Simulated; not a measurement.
**Molecular dynamics of SiNH₅F₄ (part 1 of 3)**

The run: molecular dynamics of SiNH₅F₄. Method and program: RKS B3LYP-D4/def2-SVP.

It belongs to a series of runs on one base structure; here: dynamics from the highest image of the converged band.

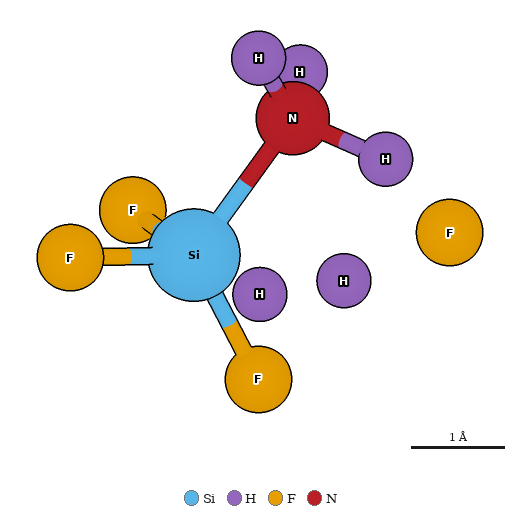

Figure 1. The input geometry (ball-and-stick view, seen at a tilt). Bond lengths as drawn: F–Si 1.61 to 1.63 Å, H–N 1.02 to 1.19 Å and N–Si 1.84 Å.

**Input**
```yaml
crystal:
  periodic: [false, false, false]
  atoms:
    - { symbol: Si, position_ang: [-0.808124, 0.583191, -0.178086] }
    - { symbol: H, position_ang: [-0.921229, -1.013766, 0.638883] }
    - { symbol: F, position_ang: [-1.432892, -0.171873, -1.452444] }
    - { symbol: F, position_ang: [-1.705646, 0.993276, 1.098608] }
    - { symbol: F, position_ang: [-0.63514, 2.062724, -0.844207] }
    - { symbol: H, position_ang: [1.161686, -0.7943, -0.115113] }
    - { symbol: "N", position_ang: [0.99232, 0.363375, 0.114463] }
    - { symbol: H, position_ang: [-0.266667, -1.549685, 0.262842] }
    - { symbol: F, position_ang: [0.844343, -1.995104, -0.195148] }
    - { symbol: H, position_ang: [1.225154, 0.494958, 1.103503] }
    - { symbol: H, position_ang: [1.546197, 1.027206, -0.4331] }
basis:
  gaussian: { orbitals: def2-SVP }
hamiltonian:
  xc: b3lyp
  dispersion: d4
md:
  timestep: 0.5
  n_steps: 200
  ensemble: nve
  temperature: 300.0
  initial_velocities: maxwell_boltzmann
  seed: 11264
```

Hardware: 2 threads of Arm Neoverse V1, 24 GiB of memory available, shared host.

Run as:
```bash
dft run input.yaml --threads 2 --pin off --max-ram 3072MiB --backend cpu --events-out ev --progress --plain --runs-dir out
```

**Output**
```
Engine: dft, aarch64-unknown-linux-gnu
Functional definition: B3LYP
  parameter a0 = 0.2
  parameter ax = 0.72
  parameter ac = 0.81
  exchange = (1 - a0 - ax)*slater_x + ax*b88_x + a0*exact_x
  correlation = (1 - ac)*vwn_rpa_c + ac*lyp_c
1156 factors; integrals over basis functions are off by at most 4.4e-4 eV
mean field evaluation 1: about -20301.1566 eV, gradient 7.0e1 eV
mean field evaluation 2: about -20293.6923 eV, gradient 9.8e1 eV
mean field evaluation 4: about -20309.0065 eV, gradient 3.4e0 eV
mean field evaluation 8: about -20309.0382 eV, gradient 2.0e-1 eV
mean field evaluation 16: about -20309.0383 eV, gradient 3.8e-5 eV
mean field -20309.03828431 eV, -746.3433909880 hartree, gradient 3.8e-5 eV, S^2 0.000000; 0 other end points of the search recorded, 0 dependent functions left out
the calculation of the forces begins
reference -20309.03849587 eV, -746.3433987626 hartree; 31, 31 occupied and 82, 82 virtual orbitals, 1156 factors
md step     0: t =     0.00 fs  T =   300.0 K  F+E_penalty+E_count = -20309.36610256 eV  E_kin = 0.349002 eV  conserved = -20309.01710057 eV  (26 SCF iters)
these checks for a lower state are left out or cut short: starts, cluster_reference, orbital_swaps, neighbouring_geometries, increment
1156 factors; integrals over basis functions are off by at most 4.3e-4 eV
mean field -20309.03352806 eV, -746.3432161989 hartree, gradient 7.9e-6 eV, S^2 0.000000; 0 other end points of the search recorded, 0 dependent functions left out
the calculation of the forces begins
reference -20309.03373960 eV, -746.3432239730 hartree; 31, 31 occupied and 82, 82 virtual orbitals, 1156 factors
md step     1: t =     0.50 fs  T =   294.8 K  F+E_penalty+E_count = -20309.35999408 eV  E_kin = 0.343005 eV  conserved = -20309.01698914 eV  (29 SCF iters, 3 dispersion substeps)
[... from here on the SCF iterations and repeated set-up lines of each step are left out, up to the last step ...]
md step     2: t =     1.00 fs  T =   281.1 K  F+E_penalty+E_count = -20309.34376381 eV  E_kin = 0.327068 eV  conserved = -20309.01669566 eV  (29 SCF iters, 3 dispersion substeps)
md step     3: t =     1.50 fs  T =   262.7 K  F+E_penalty+E_count = -20309.32198241 eV  E_kin = 0.305632 eV  conserved = -20309.01635064 eV  (29 SCF iters, 3 dispersion substeps)
md step     4: t =     2.00 fs  T =   244.1 K  F+E_penalty+E_count = -20309.30008797 eV  E_kin = 0.284018 eV  conserved = -20309.01606955 eV  (28 SCF iters, 3 dispersion substeps)
md step     5: t =     2.50 fs  T =   229.2 K  F+E_penalty+E_count = -20309.28255093 eV  E_kin = 0.266624 eV  conserved = -20309.01592709 eV  (29 SCF iters, 3 dispersion substeps)
md step     6: t =     3.00 fs  T =   219.8 K  F+E_penalty+E_count = -20309.27166601 eV  E_kin = 0.255717 eV  conserved = -20309.01594886 eV  (29 SCF iters, 3 dispersion substeps)
md step     7: t =     3.50 fs  T =   215.8 K  F+E_penalty+E_count = -20309.26711610 eV  E_kin = 0.250999 eV  conserved = -20309.01611709 eV  (28 SCF iters, 3 dispersion substeps)
md step     8: t =     4.00 fs  T =   214.8 K  F+E_penalty+E_count = -20309.26624810 eV  E_kin = 0.249870 eV  conserved = -20309.01637849 eV  (29 SCF iters, 3 dispersion substeps)
md step     9: t =     4.50 fs  T =   213.4 K  F+E_penalty+E_count = -20309.26493880 eV  E_kin = 0.248288 eV  conserved = -20309.01665077 eV  (29 SCF iters, 3 dispersion substeps)
md step    10: t =     5.00 fs  T =   208.1 K  F+E_penalty+E_count = -20309.25893673 eV  E_kin = 0.242107 eV  conserved = -20309.01682970 eV  (29 SCF iters, 3 dispersion substeps)
md step    11: t =     5.50 fs  T =   196.6 K  F+E_penalty+E_count = -20309.24552338 eV  E_kin = 0.228710 eV  conserved = -20309.01681297 eV  (29 SCF iters, 3 dispersion substeps)
md step    12: t =     6.00 fs  T =   179.2 K  F+E_penalty+E_count = -20309.22507793 eV  E_kin = 0.208524 eV  conserved = -20309.01655433 eV  (29 SCF iters, 3 dispersion substeps)
md step    13: t =     6.50 fs  T =   159.5 K  F+E_penalty+E_count = -20309.20170604 eV  E_kin = 0.185577 eV  conserved = -20309.01612864 eV  (30 SCF iters, 3 dispersion substeps)
md step    14: t =     7.00 fs  T =   142.9 K  F+E_penalty+E_count = -20309.18199961 eV  E_kin = 0.166259 eV  conserved = -20309.01574094 eV  (30 SCF iters, 3 dispersion substeps)
md step    15: t =     7.50 fs  T =   134.3 K  F+E_penalty+E_count = -20309.17189532 eV  E_kin = 0.156278 eV  conserved = -20309.01561764 eV  (29 SCF iters, 3 dispersion substeps)
md step    16: t =     8.00 fs  T =   135.4 K  F+E_penalty+E_count = -20309.17329707 eV  E_kin = 0.157461 eV  conserved = -20309.01583570 eV  (29 SCF iters, 3 dispersion substeps)
md step    17: t =     8.50 fs  T =   143.3 K  F+E_penalty+E_count = -20309.18293318 eV  E_kin = 0.166680 eV  conserved = -20309.01625363 eV  (29 SCF iters, 3 dispersion substeps)
md step    18: t =     9.00 fs  T =   152.8 K  F+E_penalty+E_count = -20309.19442551 eV  E_kin = 0.177799 eV  conserved = -20309.01662672 eV  (26 SCF iters, 3 dispersion substeps)
md step    19: t =     9.50 fs  T =   159.2 K  F+E_penalty+E_count = -20309.20196978 eV  E_kin = 0.185192 eV  conserved = -20309.01677772 eV  (29 SCF iters, 3 dispersion substeps)
md step    20: t =    10.00 fs  T =   160.2 K  F+E_penalty+E_count = -20309.20309287 eV  E_kin = 0.186411 eV  conserved = -20309.01668191 eV  (28 SCF iters, 3 dispersion substeps)
md step    21: t =    10.50 fs  T =   157.1 K  F+E_penalty+E_count = -20309.19916534 eV  E_kin = 0.182733 eV  conserved = -20309.01643262 eV  (28 SCF iters, 3 dispersion substeps)
md step    22: t =    11.00 fs  T =   152.9 K  F+E_penalty+E_count = -20309.19407177 eV  E_kin = 0.177911 eV  conserved = -20309.01616048 eV  (29 SCF iters, 3 dispersion substeps)
md step    23: t =    11.50 fs  T =   151.5 K  F+E_penalty+E_count = -20309.19221586 eV  E_kin = 0.176247 eV  conserved = -20309.01596888 eV  (29 SCF iters, 3 dispersion substeps)
md step    24: t =    12.00 fs  T =   155.6 K  F+E_penalty+E_count = -20309.19687111 eV  E_kin = 0.180966 eV  conserved = -20309.01590512 eV  (28 SCF iters, 3 dispersion substeps)
md step    25: t =    12.50 fs  T =   166.2 K  F+E_penalty+E_count = -20309.20936075 eV  E_kin = 0.193397 eV  conserved = -20309.01596409 eV  (28 SCF iters, 3 dispersion substeps)
md step    26: t =    13.00 fs  T =   183.0 K  F+E_penalty+E_count = -20309.22905563 eV  E_kin = 0.212946 eV  conserved = -20309.01610977 eV  (28 SCF iters, 3 dispersion substeps)
md step    27: t =    13.50 fs  T =   204.2 K  F+E_penalty+E_count = -20309.25389171 eV  E_kin = 0.237594 eV  conserved = -20309.01629743 eV  (28 SCF iters, 3 dispersion substeps)
md step    28: t =    14.00 fs  T =   227.4 K  F+E_penalty+E_count = -20309.28107933 eV  E_kin = 0.264597 eV  conserved = -20309.01648258 eV  (28 SCF iters, 3 dispersion substeps)
md step    29: t =    14.50 fs  T =   250.3 K  F+E_penalty+E_count = -20309.30785659 eV  E_kin = 0.291241 eV  conserved = -20309.01661564 eV  (28 SCF iters, 3 dispersion substeps)
md step    30: t =    15.00 fs  T =   271.4 K  F+E_penalty+E_count = -20309.33232411 eV  E_kin = 0.315684 eV  conserved = -20309.01664008 eV  (27 SCF iters, 3 dispersion substeps)
md step    31: t =    15.50 fs  T =   290.4 K  F+E_penalty+E_count = -20309.35431655 eV  E_kin = 0.337795 eV  conserved = -20309.01652107 eV  (27 SCF iters, 3 dispersion substeps)
md step    32: t =    16.00 fs  T =   309.1 K  F+E_penalty+E_count = -20309.37584434 eV  E_kin = 0.359543 eV  conserved = -20309.01630118 eV  (27 SCF iters, 3 dispersion substeps)
md step    33: t =    16.50 fs  T =   330.3 K  F+E_penalty+E_count = -20309.40033385 eV  E_kin = 0.384212 eV  conserved = -20309.01612184 eV  (27 SCF iters, 3 dispersion substeps)
md step    34: t =    17.00 fs  T =   356.1 K  F+E_penalty+E_count = -20309.43045610 eV  E_kin = 0.414311 eV  conserved = -20309.01614467 eV  (27 SCF iters, 3 dispersion substeps)
md step    35: t =    17.50 fs  T =   386.2 K  F+E_penalty+E_count = -20309.46574494 eV  E_kin = 0.449332 eV  conserved = -20309.01641336 eV  (27 SCF iters, 3 dispersion substeps)
md step    36: t =    18.00 fs  T =   417.1 K  F+E_penalty+E_count = -20309.50200546 eV  E_kin = 0.485214 eV  conserved = -20309.01679135 eV  (28 SCF iters, 3 dispersion substeps)
md step    37: t =    18.50 fs  T =   443.8 K  F+E_penalty+E_count = -20309.53336273 eV  E_kin = 0.516305 eV  conserved = -20309.01705737 eV  (27 SCF iters, 3 dispersion substeps)
md step    38: t =    19.00 fs  T =   462.9 K  F+E_penalty+E_count = -20309.55557859 eV  E_kin = 0.538515 eV  conserved = -20309.01706399 eV  (27 SCF iters, 3 dispersion substeps)
md step    39: t =    19.50 fs  T =   474.1 K  F+E_penalty+E_count = -20309.56833673 eV  E_kin = 0.551522 eV  conserved = -20309.01681492 eV  (27 SCF iters, 3 dispersion substeps)
md step    40: t =    20.00 fs  T =   480.4 K  F+E_penalty+E_count = -20309.57527344 eV  E_kin = 0.558839 eV  conserved = -20309.01643450 eV  (28 SCF iters, 3 dispersion substeps)
md step    41: t =    20.50 fs  T =   486.6 K  F+E_penalty+E_count = -20309.58214666 eV  E_kin = 0.566062 eV  conserved = -20309.01608449 eV  (28 SCF iters, 3 dispersion substeps)
md step    42: t =    21.00 fs  T =   497.2 K  F+E_penalty+E_count = -20309.59435506 eV  E_kin = 0.578460 eV  conserved = -20309.01589475 eV  (28 SCF iters, 3 dispersion substeps)
md step    43: t =    21.50 fs  T =   514.9 K  F+E_penalty+E_count = -20309.61488831 eV  E_kin = 0.598957 eV  conserved = -20309.01593104 eV  (28 SCF iters, 3 dispersion substeps)
md step    44: t =    22.00 fs  T =   539.0 K  F+E_penalty+E_count = -20309.64326663 eV  E_kin = 0.627076 eV  conserved = -20309.01619016 eV  (28 SCF iters, 3 dispersion substeps)
md step    45: t =    22.50 fs  T =   566.5 K  F+E_penalty+E_count = -20309.67558658 eV  E_kin = 0.658980 eV  conserved = -20309.01660704 eV  (27 SCF iters, 3 dispersion substeps)
md step    46: t =    23.00 fs  T =   591.9 K  F+E_penalty+E_count = -20309.70558969 eV  E_kin = 0.688532 eV  conserved = -20309.01705741 eV  (28 SCF iters, 3 dispersion substeps)
md step    47: t =    23.50 fs  T =   609.7 K  F+E_penalty+E_count = -20309.72664775 eV  E_kin = 0.709273 eV  conserved = -20309.01737455 eV  (28 SCF iters, 3 dispersion substeps)
md step    48: t =    24.00 fs  T =   616.3 K  F+E_penalty+E_count = -20309.73436251 eV  E_kin = 0.716966 eV  conserved = -20309.01739672 eV  (27 SCF iters, 3 dispersion substeps)
md step    49: t =    24.50 fs  T =   611.9 K  F+E_penalty+E_count = -20309.72896253 eV  E_kin = 0.711900 eV  conserved = -20309.01706289 eV  (28 SCF iters, 3 dispersion substeps)
md step    50: t =    25.00 fs  T =   601.4 K  F+E_penalty+E_count = -20309.71607718 eV  E_kin = 0.699583 eV  conserved = -20309.01649451 eV  (29 SCF iters, 3 dispersion substeps)
md step    51: t =    25.50 fs  T =   592.1 K  F+E_penalty+E_count = -20309.70474708 eV  E_kin = 0.688777 eV  conserved = -20309.01597038 eV  (28 SCF iters, 3 dispersion substeps)
md step    52: t =    26.00 fs  T =   590.9 K  F+E_penalty+E_count = -20309.70315034 eV  E_kin = 0.687381 eV  conserved = -20309.01576899 eV  (29 SCF iters, 3 dispersion substeps)
md step    53: t =    26.50 fs  T =   600.3 K  F+E_penalty+E_count = -20309.71438925 eV  E_kin = 0.698392 eV  conserved = -20309.01599716 eV  (29 SCF iters, 3 dispersion substeps)
md step    54: t =    27.00 fs  T =   617.5 K  F+E_penalty+E_count = -20309.73488152 eV  E_kin = 0.718350 eV  conserved = -20309.01653146 eV  (29 SCF iters, 3 dispersion substeps)
md step    55: t =    27.50 fs  T =   635.4 K  F+E_penalty+E_count = -20309.75624711 eV  E_kin = 0.739150 eV  conserved = -20309.01709698 eV  (28 SCF iters, 3 dispersion substeps)
md step    56: t =    28.00 fs  T =   646.5 K  F+E_penalty+E_count = -20309.76952632 eV  E_kin = 0.752105 eV  conserved = -20309.01742122 eV  (29 SCF iters, 3 dispersion substeps)
md step    57: t =    28.50 fs  T =   646.4 K  F+E_penalty+E_count = -20309.76939801 eV  E_kin = 0.752026 eV  conserved = -20309.01737202 eV  (27 SCF iters, 3 dispersion substeps)
md step    58: t =    29.00 fs  T =   635.5 K  F+E_penalty+E_count = -20309.75629183 eV  E_kin = 0.739290 eV  conserved = -20309.01700176 eV  (28 SCF iters, 3 dispersion substeps)
md step    59: t =    29.50 fs  T =   618.2 K  F+E_penalty+E_count = -20309.73567660 eV  E_kin = 0.719187 eV  conserved = -20309.01649009 eV  (29 SCF iters, 3 dispersion substeps)
md step    60: t =    30.00 fs  T =   601.1 K  F+E_penalty+E_count = -20309.71534665 eV  E_kin = 0.699306 eV  conserved = -20309.01604042 eV  (28 SCF iters, 3 dispersion substeps)
md step    61: t =    30.50 fs  T =   590.1 K  F+E_penalty+E_count = -20309.70225610 eV  E_kin = 0.686457 eV  conserved = -20309.01579874 eV  (28 SCF iters, 3 dispersion substeps)
md step    62: t =    31.00 fs  T =   588.3 K  F+E_penalty+E_count = -20309.70018105 eV  E_kin = 0.684357 eV  conserved = -20309.01582368 eV  (28 SCF iters, 3 dispersion substeps)
md step    63: t =    31.50 fs  T =   595.4 K  F+E_penalty+E_count = -20309.70873614 eV  E_kin = 0.692639 eV  conserved = -20309.01609700 eV  (28 SCF iters, 3 dispersion substeps)
md step    64: t =    32.00 fs  T =   607.8 K  F+E_penalty+E_count = -20309.72365218 eV  E_kin = 0.707111 eV  conserved = -20309.01654098 eV  (28 SCF iters, 3 dispersion substeps)
md step    65: t =    32.50 fs  T =   619.8 K  F+E_penalty+E_count = -20309.73807036 eV  E_kin = 0.721049 eV  conserved = -20309.01702124 eV  (28 SCF iters, 3 dispersion substeps)
md step    66: t =    33.00 fs  T =   625.3 K  F+E_penalty+E_count = -20309.74474797 eV  E_kin = 0.727395 eV  conserved = -20309.01735333 eV  (28 SCF iters, 3 dispersion substeps)
md step    67: t =    33.50 fs  T =   620.3 K  F+E_penalty+E_count = -20309.73895868 eV  E_kin = 0.721601 eV  conserved = -20309.01735784 eV  (28 SCF iters, 3 dispersion substeps)
md step    68: t =    34.00 fs  T =   605.3 K  F+E_penalty+E_count = -20309.72114813 eV  E_kin = 0.704168 eV  conserved = -20309.01698008 eV  (28 SCF iters, 3 dispersion substeps)
md step    69: t =    34.50 fs  T =   585.5 K  F+E_penalty+E_count = -20309.69756206 eV  E_kin = 0.681172 eV  conserved = -20309.01638992 eV  (28 SCF iters, 3 dispersion substeps)
md step    70: t =    35.00 fs  T =   568.7 K  F+E_penalty+E_count = -20309.67751940 eV  E_kin = 0.661602 eV  conserved = -20309.01591781 eV  (28 SCF iters, 3 dispersion substeps)
md step    71: t =    35.50 fs  T =   561.0 K  F+E_penalty+E_count = -20309.66840633 eV  E_kin = 0.652580 eV  conserved = -20309.01582598 eV  (29 SCF iters, 3 dispersion substeps)
md step    72: t =    36.00 fs  T =   563.5 K  F+E_penalty+E_count = -20309.67171260 eV  E_kin = 0.655578 eV  conserved = -20309.01613433 eV  (28 SCF iters, 3 dispersion substeps)
md step    73: t =    36.50 fs  T =   572.5 K  F+E_penalty+E_count = -20309.68267108 eV  E_kin = 0.666025 eV  conserved = -20309.01664630 eV  (28 SCF iters, 3 dispersion substeps)
md step    74: t =    37.00 fs  T =   581.2 K  F+E_penalty+E_count = -20309.69321360 eV  E_kin = 0.676117 eV  conserved = -20309.01709666 eV  (27 SCF iters, 3 dispersion substeps)
md step    75: t =    37.50 fs  T =   583.5 K  F+E_penalty+E_count = -20309.69611540 eV  E_kin = 0.678837 eV  conserved = -20309.01727839 eV  (28 SCF iters, 3 dispersion substeps)
md step    76: t =    38.00 fs  T =   576.9 K  F+E_penalty+E_count = -20309.68824839 eV  E_kin = 0.671119 eV  conserved = -20309.01712893 eV  (29 SCF iters, 3 dispersion substeps)
md step    77: t =    38.50 fs  T =   562.9 K  F+E_penalty+E_count = -20309.67161438 eV  E_kin = 0.654872 eV  conserved = -20309.01674250 eV  (26 SCF iters, 3 dispersion substeps)
md step    78: t =    39.00 fs  T =   546.4 K  F+E_penalty+E_count = -20309.65194919 eV  E_kin = 0.635640 eV  conserved = -20309.01630939 eV  (30 SCF iters, 3 dispersion substeps)
md step    79: t =    39.50 fs  T =   532.8 K  F+E_penalty+E_count = -20309.63582160 eV  E_kin = 0.619807 eV  conserved = -20309.01601457 eV  (30 SCF iters, 3 dispersion substeps)
md step    80: t =    40.00 fs  T =   525.9 K  F+E_penalty+E_count = -20309.62774559 eV  E_kin = 0.611781 eV  conserved = -20309.01596432 eV  (28 SCF iters, 3 dispersion substeps)
md step    81: t =    40.50 fs  T =   526.4 K  F+E_penalty+E_count = -20309.62848888 eV  E_kin = 0.612325 eV  conserved = -20309.01616364 eV  (29 SCF iters, 3 dispersion substeps)
md step    82: t =    41.00 fs  T =   531.6 K  F+E_penalty+E_count = -20309.63496288 eV  E_kin = 0.618428 eV  conserved = -20309.01653510 eV  (28 SCF iters, 3 dispersion substeps)
md step    83: t =    41.50 fs  T =   536.8 K  F+E_penalty+E_count = -20309.64146453 eV  E_kin = 0.624524 eV  conserved = -20309.01694032 eV  (28 SCF iters, 3 dispersion substeps)
md step    84: t =    42.00 fs  T =   537.0 K  F+E_penalty+E_count = -20309.64190725 eV  E_kin = 0.624703 eV  conserved = -20309.01720470 eV  (29 SCF iters, 3 dispersion substeps)
md step    85: t =    42.50 fs  T =   529.0 K  F+E_penalty+E_count = -20309.63254272 eV  E_kin = 0.615358 eV  conserved = -20309.01718502 eV  (29 SCF iters, 3 dispersion substeps)
md step    86: t =    43.00 fs  T =   513.3 K  F+E_penalty+E_count = -20309.61405242 eV  E_kin = 0.597168 eV  conserved = -20309.01688478 eV  (29 SCF iters, 3 dispersion substeps)
md step    87: t =    43.50 fs  T =   494.1 K  F+E_penalty+E_count = -20309.59133397 eV  E_kin = 0.574826 eV  conserved = -20309.01650757 eV  (29 SCF iters, 3 dispersion substeps)
md step    88: t =    44.00 fs  T =   476.3 K  F+E_penalty+E_count = -20309.57037192 eV  E_kin = 0.554057 eV  conserved = -20309.01631536 eV  (29 SCF iters, 3 dispersion substeps)
md step    89: t =    44.50 fs  T =   462.4 K  F+E_penalty+E_count = -20309.55434562 eV  E_kin = 0.537954 eV  conserved = -20309.01639178 eV  (28 SCF iters, 3 dispersion substeps)
md step    90: t =    45.00 fs  T =   451.9 K  F+E_penalty+E_count = -20309.54230047 eV  E_kin = 0.525694 eV  conserved = -20309.01660692 eV  (27 SCF iters, 3 dispersion substeps)
md step    91: t =    45.50 fs  T =   441.9 K  F+E_penalty+E_count = -20309.53092273 eV  E_kin = 0.514116 eV  conserved = -20309.01680674 eV  (27 SCF iters, 3 dispersion substeps)
md step    92: t =    46.00 fs  T =   429.7 K  F+E_penalty+E_count = -20309.51687330 eV  E_kin = 0.499940 eV  conserved = -20309.01693311 eV  (28 SCF iters, 3 dispersion substeps)
md step    93: t =    46.50 fs  T =   413.4 K  F+E_penalty+E_count = -20309.49790130 eV  E_kin = 0.480932 eV  conserved = -20309.01696937 eV  (27 SCF iters, 3 dispersion substeps)
md step    94: t =    47.00 fs  T =   392.3 K  F+E_penalty+E_count = -20309.47329996 eV  E_kin = 0.456424 eV  conserved = -20309.01687570 eV  (27 SCF iters, 3 dispersion substeps)
md step    95: t =    47.50 fs  T =   367.8 K  F+E_penalty+E_count = -20309.44447386 eV  E_kin = 0.427836 eV  conserved = -20309.01663798 eV  (28 SCF iters, 3 dispersion substeps)
md step    96: t =    48.00 fs  T =   342.7 K  F+E_penalty+E_count = -20309.41503368 eV  E_kin = 0.398701 eV  conserved = -20309.01633246 eV  (26 SCF iters, 3 dispersion substeps)
md step    97: t =    48.50 fs  T =   321.0 K  F+E_penalty+E_count = -20309.38957055 eV  E_kin = 0.373462 eV  conserved = -20309.01610848 eV  (26 SCF iters, 3 dispersion substeps)
md step    98: t =    49.00 fs  T =   305.4 K  F+E_penalty+E_count = -20309.37140005 eV  E_kin = 0.355306 eV  conserved = -20309.01609416 eV  (25 SCF iters, 3 dispersion substeps)
md step    99: t =    49.50 fs  T =   296.0 K  F+E_penalty+E_count = -20309.36066332 eV  E_kin = 0.344356 eV  conserved = -20309.01630687 eV  (25 SCF iters, 3 dispersion substeps)
md step   100: t =    50.00 fs  T =   290.1 K  F+E_penalty+E_count = -20309.35410035 eV  E_kin = 0.337465 eV  conserved = -20309.01663538 eV  (24 SCF iters, 3 dispersion substeps)
md step   101: t =    50.50 fs  T =   283.6 K  F+E_penalty+E_count = -20309.34679552 eV  E_kin = 0.329909 eV  conserved = -20309.01688671 eV  (25 SCF iters, 3 dispersion substeps)
```

Run time: the B3LYP-D4/def2-SVP dynamics run behind this (11 atoms in its input) took 9.8 min on 2 threads of Arm Neoverse V1. The machine was shared with other jobs. The program was a development build.
